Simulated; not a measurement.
Geometry relaxation, with input and output: TaNH6O3F2 (part 1 of 2)

System: TaNH6O3F2.
Method: RHF/def2-SVP.

The input holds or restrains some coordinates. It belongs to a series of runs on one base structure; here: pulled along the bonds that form and break, towards end A. Figures and captions count atoms from 1; the log counts them from 0 in places.

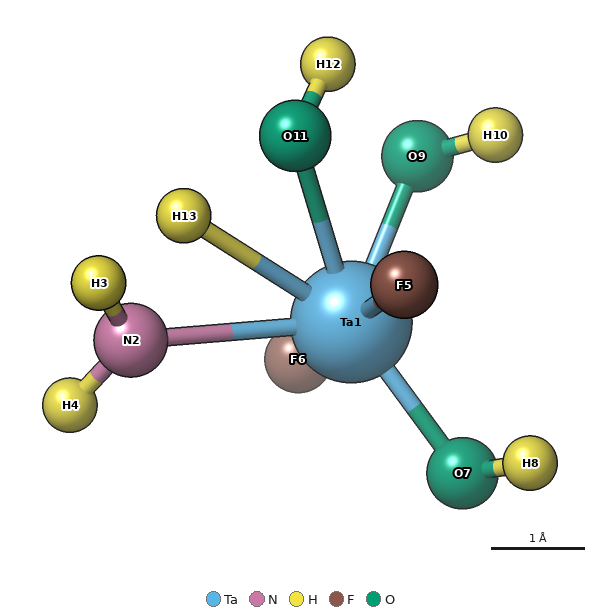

Fig. 1: The starting structure (ball-and-stick view, seen at a tilt; atoms are numbered from 1 in the order of the input). Sticks mark near contacts. Bond lengths as drawn: F–Ta 1.93 Å, H–N 1.06 Å, H–O 1.01 Å, H–Ta 2.41 Å, N–Ta 2.51 Å and O–Ta 2.02 to 2.32 Å.

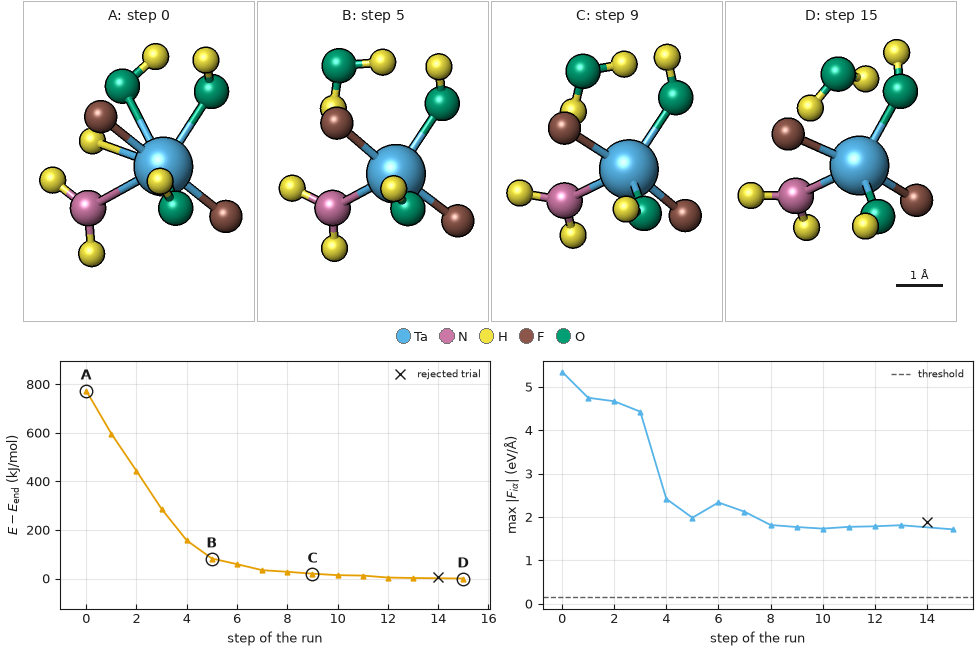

Fig. 2: Frames of the restrained relaxation (ball-and-stick view, seen at a tilt) above the curves, on which the letters mark them (the first geometry is step 0 here and step 1 in the log).

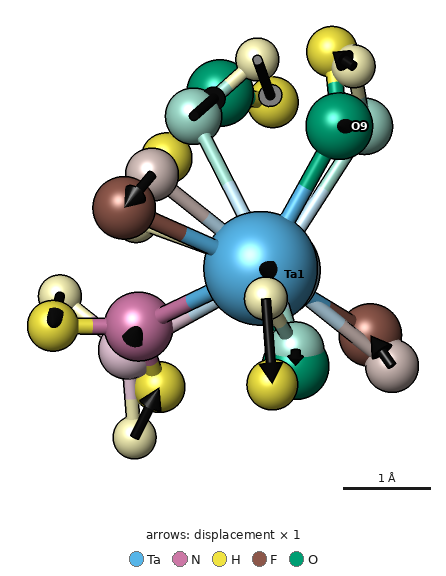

Fig. 3: Start (faint) and end (solid) with the displacements as black arrows, at true length (ball-and-stick view, seen at a tilt). The two geometries are laid on each other by the best rigid fit. The energy falls by 774.1 kJ/mol in 15 geometry steps. The largest force component goes from 5.3 to 1.7 eV/Å. The line search rejected the trial step at point 14 (counted from 0) and went back. The atom that moves furthest after the best rigid fit is H12 (1.55 Å). By element the largest moves are H 1.55 Å, O 1.06 Å, N 0.60 Å, F 0.59 Å, Ta 0.31 Å. Among the contacts that change: Ta1–O11 2.320 → 3.217 Å, Ta1–H13 2.407 → 3.032 Å, O11–H13 1.480 → 0.972 Å, Ta1–N2 2.510 → 2.101 Å. New bonds form: O11–H13 (1.48 → 0.97 Å). Bonds break: Ta1–O11 (2.32 → 3.22 Å). Among the angles that change: Ta1–O7–H8 109.5° → 142.3°, Ta1–O9–H10 109.5° → 134.8°, F5–Ta1–F6 180.0° → 165.0°. (Atoms are counted from 1 in the order of the input.)

The input that produced these results follows, with the program's output.

**Input**
```yaml
crystal:
  periodic: [false, false, false]
  atoms:
    - { symbol: Ta, position_ang: [0.0, 0.0, 0.0] }
    - { symbol: "N", position_ang: [2.51, 0.0, 0.0] }
    - { symbol: H, position_ang: [3.04, -0.5118, 0.762] }
    - { symbol: H, position_ang: [3.04, 0.5118, -0.762] }
    - { symbol: F, position_ang: [0.0, 0.0, 1.93] }
    - { symbol: F, position_ang: [0.0, 0.0, -1.93] }
    - { symbol: O, position_ang: [-1.01, 1.7493, 0.0] }
    - { symbol: H, position_ang: [-1.4859, 1.8638, 0.8834] }
    - { symbol: O, position_ang: [-1.01, -1.7493, 0.0] }
    - { symbol: H, position_ang: [-1.6563, -1.7655, 0.776] }
    - { symbol: O, position_ang: [0.7315, -1.8635, 1.1725] }
    - { symbol: H, position_ang: [0.1654, -2.662, 0.9237] }
    - { symbol: H, position_ang: [1.9671, -1.1737, 0.7385] }
basis:
  gaussian: { orbitals: def2-SVP }
hamiltonian:
  xc: hf
relax:
  f_tol: 0.15
  max_steps: 25
  restrain:
    - { distance: [0, 10], at: 3.22, k: 30.0 }
    - { distance: [12, 1], at: 2.26, k: 30.0 }
    - { distance: [0, 1], at: 2.16, k: 30.0 }
    - { distance: [12, 10], at: 1.01, k: 30.0 }
```

Launch command:
```bash
dft run input.yaml --threads 4 --pin off --max-ram 5120MiB --backend cpu --events-out ev --progress --plain --runs-dir out
```

**What the program printed**
```
The last accepted step is kept in [file] (removed where the run ends without a failure and the disk answers)
Engine: dft, aarch64-unknown-linux-gnu
Functional definition: HF
  exchange = exact_x
  correlation = 0
1537 factors; integrals over basis functions are off by at most 3.2e-4 eV
mean field evaluation 1: about -14610.3599 eV, gradient 8.0e1 eV
mean field evaluation 2: about -14610.5720 eV, gradient 8.0e1 eV
mean field evaluation 4: about -14623.0190 eV, gradient 6.4e0 eV
mean field evaluation 8: about -14623.1787 eV, gradient 9.1e-1 eV
mean field -14623.18220031 eV, -537.3920339125 hartree, gradient 7.6e-5 eV, S^2 0.000000; 0 other end points of the search recorded, 0 dependent functions left out
the calculation of the forces begins
reference -14623.18220031 eV, -537.3920339125 hartree; 34, 34 occupied and 112, 112 virtual orbitals, 1537 factors
relax step   1: F+E_penalty+E_count = -14623.18220031 eV  Δ(F+E_penalty+E_count) = +0.000e0 eV  max|allowed force component| = 5.348e0 eV/Å  E_restraint = 26.21501480 eV  max|allowed force component, restraints' pulls added| = 2.715e1 eV/Å  Δτ_max = 0.0000 Å  (44 SCF iters, accepted)
  distance Ta 0 - O 10 = 2.3200 Å
  distance H 12 - N 1 = 1.4892 Å
  distance Ta 0 - N 1 = 2.5100 Å
  distance H 12 - O 10 = 1.4802 Å
these checks for a lower state are left out or cut short: starts, cluster_reference, orbital_swaps, neighbouring_geometries, increment
1537 factors; integrals over basis functions are off by at most 3.5e-4 eV
mean field evaluation 16: about -14624.5137 eV, gradient 3.9e0 eV
mean field -14625.02229885 eV, -537.4596562864 hartree, gradient 1.9e-5 eV, S^2 0.000000; 0 other end points of the search recorded, 0 dependent functions left out
[... from here on the field's lines of each further geometry are left out, up to the last ...]
relax step   2: F+E_penalty+E_count = -14625.02229885 eV  Δ(F+E_penalty+E_count) = -1.840e0 eV  max|allowed force component| = 4.750e0 eV/Å  E_restraint = 12.73800956 eV  max|allowed force component, restraints' pulls added| = 2.125e1 eV/Å  Δτ_max = 0.1949 Å  (45 SCF iters, accepted)
relax step   3: F+E_penalty+E_count = -14626.61023709 eV  Δ(F+E_penalty+E_count) = -1.588e0 eV  max|allowed force component| = 4.669e0 eV/Å  E_restraint = 5.15694332 eV  max|allowed force component, restraints' pulls added| = 1.205e1 eV/Å  Δτ_max = 0.1948 Å  (47 SCF iters, accepted)
relax step   4: F+E_penalty+E_count = -14628.23618863 eV  Δ(F+E_penalty+E_count) = -1.626e0 eV  max|allowed force component| = 4.430e0 eV/Å  E_restraint = 1.21309391 eV  max|allowed force component, restraints' pulls added| = 8.156e0 eV/Å  Δτ_max = 0.1949 Å  (45 SCF iters, accepted)
relax step   5: F+E_penalty+E_count = -14629.57992630 eV  Δ(F+E_penalty+E_count) = -1.344e0 eV  max|allowed force component| = 2.420e0 eV/Å  E_restraint = 0.14212439 eV  max|allowed force component, restraints' pulls added| = 3.364e0 eV/Å  Δτ_max = 0.1948 Å  (44 SCF iters, accepted)
relax step   6: F+E_penalty+E_count = -14630.35128386 eV  Δ(F+E_penalty+E_count) = -7.714e-1 eV  max|allowed force component| = 1.985e0 eV/Å  E_restraint = 0.08202533 eV  max|allowed force component, restraints' pulls added| = 1.523e0 eV/Å  Δτ_max = 0.1939 Å  (43 SCF iters, accepted)
relax step   7: F+E_penalty+E_count = -14630.59232460 eV  Δ(F+E_penalty+E_count) = -2.410e-1 eV  max|allowed force component| = 2.336e0 eV/Å  E_restraint = 0.08256557 eV  max|allowed force component, restraints' pulls added| = 2.161e0 eV/Å  Δτ_max = 0.1950 Å  (38 SCF iters, accepted)
relax step   8: F+E_penalty+E_count = -14630.84925484 eV  Δ(F+E_penalty+E_count) = -2.569e-1 eV  max|allowed force component| = 2.124e0 eV/Å  E_restraint = 0.08634330 eV  max|allowed force component, restraints' pulls added| = 5.211e-1 eV/Å  Δτ_max = 0.2000 Å  (39 SCF iters, accepted)
relax step   9: F+E_penalty+E_count = -14630.91787322 eV  Δ(F+E_penalty+E_count) = -6.862e-2 eV  max|allowed force component| = 1.817e0 eV/Å  E_restraint = 0.08497248 eV  max|allowed force component, restraints' pulls added| = 7.286e-1 eV/Å  Δτ_max = 0.1952 Å  (38 SCF iters, accepted)
relax step  10: F+E_penalty+E_count = -14630.99917933 eV  Δ(F+E_penalty+E_count) = -8.131e-2 eV  max|allowed force component| = 1.770e0 eV/Å  E_restraint = 0.08655207 eV  max|allowed force component, restraints' pulls added| = 4.249e-1 eV/Å  Δτ_max = 0.2000 Å  (38 SCF iters, accepted)
relax step  11: F+E_penalty+E_count = -14631.06134081 eV  Δ(F+E_penalty+E_count) = -6.216e-2 eV  max|allowed force component| = 1.733e0 eV/Å  E_restraint = 0.08169669 eV  max|allowed force component, restraints' pulls added| = 3.978e-1 eV/Å  Δτ_max = 0.2000 Å  (38 SCF iters, accepted)
relax step  12: F+E_penalty+E_count = -14631.07950373 eV  Δ(F+E_penalty+E_count) = -1.816e-2 eV  max|allowed force component| = 1.774e0 eV/Å  E_restraint = 0.06658663 eV  max|allowed force component, restraints' pulls added| = 1.261e0 eV/Å  Δτ_max = 0.1952 Å  (38 SCF iters, accepted)
relax step  13: F+E_penalty+E_count = -14631.16365736 eV  Δ(F+E_penalty+E_count) = -8.415e-2 eV  max|allowed force component| = 1.787e0 eV/Å  E_restraint = 0.06337311 eV  max|allowed force component, restraints' pulls added| = 2.389e-1 eV/Å  Δτ_max = 0.2000 Å  (39 SCF iters, accepted)
relax step  14: F+E_penalty+E_count = -14631.18273661 eV  Δ(F+E_penalty+E_count) = -1.908e-2 eV  max|allowed force component| = 1.811e0 eV/Å  E_restraint = 0.07231174 eV  max|allowed force component, restraints' pulls added| = 2.424e-1 eV/Å  Δτ_max = 0.0791 Å  (39 SCF iters, accepted)
relax step  15: F+E_penalty+E_count = -14631.14792505 eV  Δ(F+E_penalty+E_count) = +3.481e-2 eV  max|allowed force component| = 1.881e0 eV/Å  E_restraint = 0.05852354 eV  max|allowed force component, restraints' pulls added| = 1.463e0 eV/Å  Δτ_max = 0.1530 Å  (38 SCF iters, rejected (line search))
the calculation of the forces begins
reference -14631.20473287 eV, -537.6868565464 hartree; 34, 34 occupied and 112, 112 virtual orbitals, 1537 factors
relax step  16: F+E_penalty+E_count = -14631.20473287 eV  Δ(F+E_penalty+E_count) = -2.200e-2 eV  max|allowed force component| = 1.716e0 eV/Å  E_restraint = 0.07413727 eV  max|allowed force component, restraints' pulls added| = 9.775e-2 eV/Å  Δτ_max = 0.0765 Å  (38 SCF iters, accepted)
  distance Ta 0 - O 10 = 3.2168 Å
  distance H 12 - N 1 = 2.2605 Å
  distance Ta 0 - N 1 = 2.1009 Å
  distance H 12 - O 10 = 0.9720 Å
1537 factors; integrals over basis functions are off by at most 8.8e-4 eV
mean field evaluation 160: about -14631.2047 eV, gradient 1.6e-5 eV
mean field -14631.20473287 eV, -537.6868565464 hartree, gradient 1.5e-5 eV, S^2 0.000000; 1 other end points of the search recorded, 0 dependent functions left out
the calculation of the forces begins
reference -14631.20473287 eV, -537.6868565464 hartree; 34, 34 occupied and 112, 112 virtual orbitals, 1537 factors
Total energy: -14631.20473287 eV, -537.6868565464 hartree
Atom 0 at    -0.107501     0.186914     0.185028 Å, force     1.715856    -0.193645     0.092481 eV/Å
Atom 1 at     1.988997     0.108455     0.296905 Å, force    -1.673607     0.059720    -0.175651 eV/Å
Atom 2 at     2.493443     0.470242     1.086052 Å, force    -0.046842     0.012988    -0.001349 eV/Å
Atom 3 at     2.555648     0.106051    -0.532189 Å, force     0.007042    -0.028418     0.005828 eV/Å
Atom 4 at     0.089689     0.609258     2.027888 Å, force    -0.028105     0.039373     0.097745 eV/Å
Atom 5 at     0.174100    -0.352055    -1.613329 Å, force     0.017054     0.004712     0.028815 eV/Å
Atom 6 at    -0.901076     1.825806    -0.237485 Å, force    -0.019526     0.019009     0.055271 eV/Å
Atom 7 at    -1.240114     2.615364     0.155216 Å, force     0.017535    -0.016453    -0.052772 eV/Å
Atom 8 at    -1.423169    -1.102932     0.546501 Å, force     0.029533    -0.020751     0.047576 eV/Å
Atom 9 at    -1.426398    -1.955752     0.959830 Å, force     0.020384     0.048932    -0.074718 eV/Å
Atom 10 at     1.077561    -2.739766     0.800027 Å, force     0.790048     0.845596    -0.010042 eV/Å
Atom 11 at     1.209454    -3.281480     0.035923 Å, force     0.007576    -0.006957    -0.025266 eV/Å
Atom 12 at     1.801166    -2.091005     0.783732 Å, force    -0.836946    -0.764107     0.012081 eV/Å
Dipole moment:     0.234425     0.061068    -0.009980 e Å
```

**Trajectory as extended XYZ (Å, eV, eV/Å), 16 frames, from step=1 to step=16**
```
13
Properties=species:S:1:pos:R:3:forces:R:3 step=1 energy=-14623.18220
Ta    0.0000    0.0000    0.0000    1.2160  -3.5127   1.2770
N     2.5100    0.0000    0.0000   -3.2830  -0.8278   1.4942
H     3.0400   -0.5118    0.7620    0.8006   2.4026  -1.3146
H     3.0400    0.5118   -0.7620   -0.6612  -2.0584   1.7229
F     0.0000    0.0000    1.9300   -1.3342   3.4686  -0.5432
F     0.0000    0.0000   -1.9300    0.4369   0.1002   1.6861
O    -1.0100    1.7493    0.0000    0.0067  -2.9255   3.0383
H    -1.4859    1.8638    0.8834    1.3403   0.1629  -2.5327
O    -1.0100   -1.7493    0.0000   -5.3482   3.6022  -0.3215
H    -1.6563   -1.7655    0.7760    1.7156  -0.1654  -2.2837
O     0.7315   -1.8635    1.1725    5.1710  -0.1296  -1.1995
H     0.1654   -2.6620    0.9237    3.0583   2.2315   0.0595
H     1.9671   -1.1737    0.7385   -3.1188  -2.3485  -1.0828
13
Properties=species:S:1:pos:R:3:forces:R:3 step=2 energy=-14625.02230
Ta    0.0299    0.0839   -0.0512    1.4877  -3.8703   3.1143
N     2.4598    0.0732   -0.0236   -2.4405  -1.2613   1.8691
H     3.0322   -0.4813    0.7371   -0.9529   2.5827  -2.3578
H     3.0376    0.5027   -0.7594   -0.4425  -0.9284   0.9107
F    -0.0091    0.0294    1.9143   -0.9278   2.2900  -1.6796
F     0.0045    0.0028   -1.9276    0.2604   0.2302   0.4928
O    -1.0095    1.7330    0.0148    0.2732  -1.9801   1.6742
H    -1.4790    1.8656    0.8716    0.8670   0.1519  -1.5958
O    -1.0372   -1.7076   -0.0088   -2.2294   3.6681   0.0723
H    -1.6482   -1.7661    0.7647    1.1801   0.0992  -1.5729
O     0.8659   -1.9692    1.2347    4.4209   1.6356  -1.2136
H     0.1908   -2.6496    0.9216    3.2534   1.9487  -0.3946
H     1.8540   -1.3175    0.8057   -4.7496  -4.5663   0.6808
```

Time and hardware: the run behind this (13 atoms in its input) took 27 s of wall time on 4 threads of Arm Neoverse V2, with a peak memory of 0.41 GiB. The host was shared, so the time is rough. The program was a development build.
